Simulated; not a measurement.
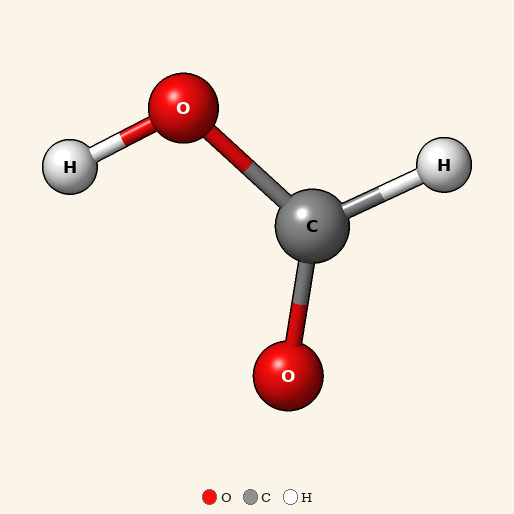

The species has charge +1 and is a spin doublet. Geometry: the geometry of the neutral molecule. Level of theory: UHF-CCSD(T), frozen core/def2-TZVPP.

What is the ⟨S²⟩ of the determinant?

0.766.

Estimate the T1 diagnostic.

0.026.

A run of the CCSD(T)/def2-TZVPP calculation behind this (5 atoms in its input) took 45 s of wall time on 2 threads of AMD EPYC. The host was shared, so the time is rough. The program was a development build.
